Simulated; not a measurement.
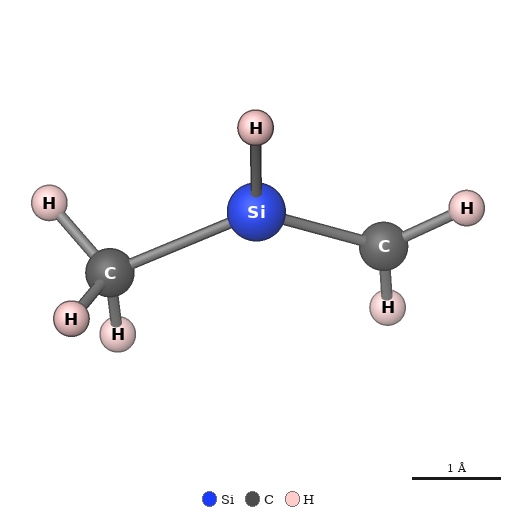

Distant atoms are faded towards the background colour. The computed structure is the end point of a PBE0-D4/def2-TZVP optimisation. Masses are those of the most abundant isotopes; constants are for the rigid equilibrium geometry.

> Classify the rotor and give the rotational constants (MHz).

An asymmetric top (Cs): A = 27425, B = 6147, C = 5183 MHz. Ray's parameter κ is −0.91, close to the prolate limit.

The PBE0-D4/def2-TZVP relaxation behind this (9 atoms in its input) took 12 s on 4 threads (processor not recorded). The program was a development build.
